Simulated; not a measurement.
O2Ru

Input file:

```
crystal:
  periodic: [false, false, false]
  atoms:
    - {symbol: Ru, position_ang: [0.013916, 0.135537, -0.202281]}
    - {symbol: O, position_ang: [-1.598902, -0.304544, -0.167037]}
    - {symbol: O, position_ang: [1.584986, 0.169006, 0.369308]}
basis:
  gaussian: {orbitals: def2-TZVP, initial_orbitals: start.molden}
hamiltonian: {xc: pbe0, dispersion: d4}
output: {orbitals: {seedname: orbitals}}
```

Run with:

```sh
dft run in.yaml --threads 4 --pin off --events-out ev --progress --plain --max-ram 3916MiB
```

Geometry: B3LYP-D4/def2-TZVP; core potentials replace the inner electrons of Ru.

The calculation used RKS PBE0-D4/def2-TZVP.

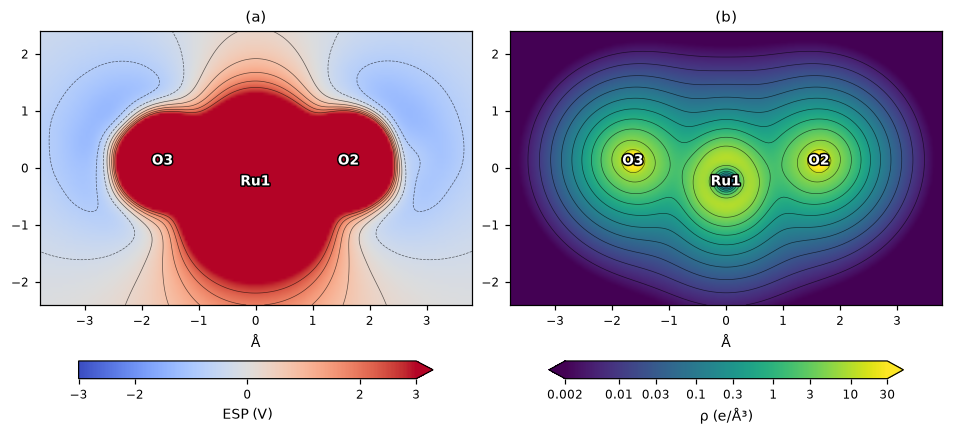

Figure 1. (a) molecular electrostatic potential; (b) electron density on the molecular plane.

> Describe what can be read from this map.

- The section cuts through Ru and O sites.
- Ru–O (1.67 Å): ρ is about 1.9 e/Å³ halfway.
- In this plane, outside the dense part of the molecule, the potential is most negative (−1.3 V) near O2 and O3.

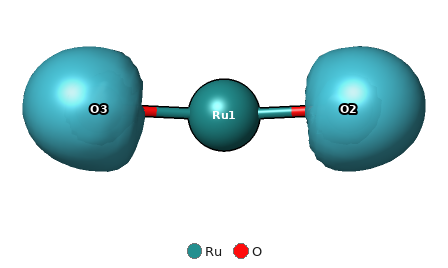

Figure 2. Isosurface of the electron localisation function at 0.75 (cyan), seen from one side. Core shells and regions of very low density are left out.

> Describe the localisation domains.

The surface consists of two regions wrapped around O (the valence shell of each).


Ru–O (1.67 Å): the ELF peaks at about 0.80 in the valence shell of O, 0.5 Å from its nucleus, and drops to about 0.35 between the two atoms.

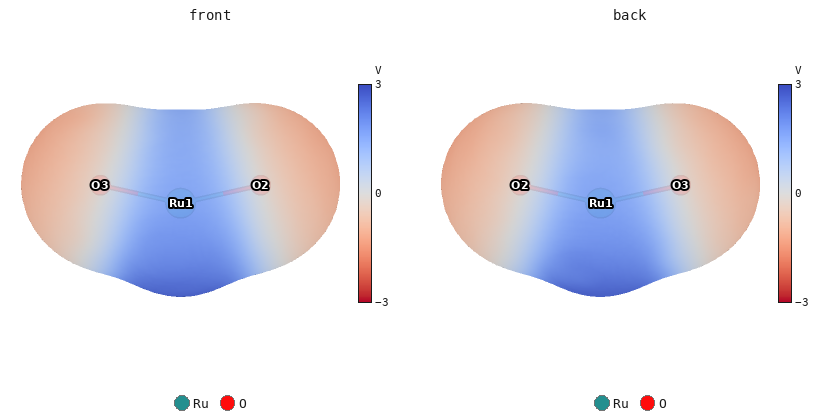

Figure 3. The molecular electrostatic potential painted on the density surface at 0.002 e/bohr³, seen from the front and from behind; the colour scale runs from red (negative) to blue (positive).

> Where is the surface potential most negative and most positive?

The most negative region (about −1.2 V) lies over O2 and O3, the most positive (about +2.6 V) over Ru1.

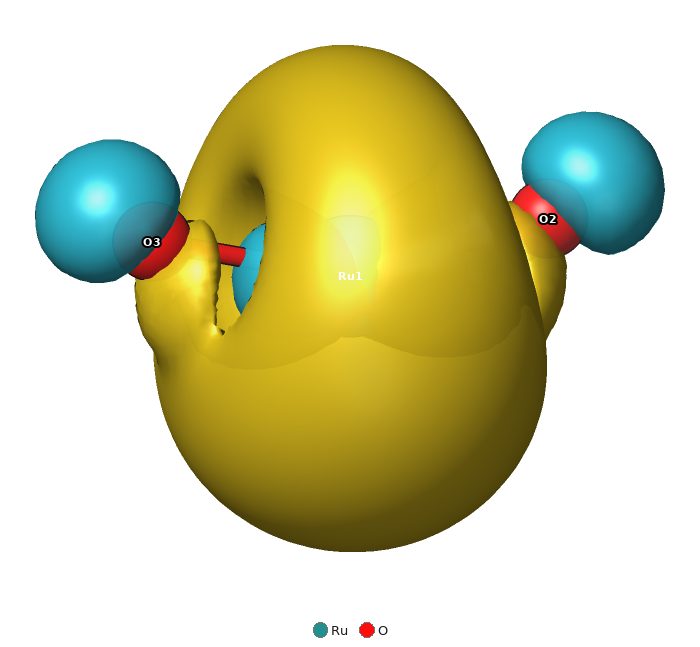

Figure 4. The LUMO at ±0.1 Å⁻³ᐟ² (yellow and cyan are the two phases), seen at a tilt.

> What is the character of this orbital?

Its weight (Hirshfeld) is mainly on Ru1 (about 85 %), O2 (about 10 %) and O3 (about 10 %). Its energy is −4.28 eV.

The PBE0-D4/def2-TZVP single point behind this (3 atoms in its input) took 0.85 s (wall time) on 4 threads of Arm Neoverse V2. The host was shared, so the time is rough. The program was a development build.
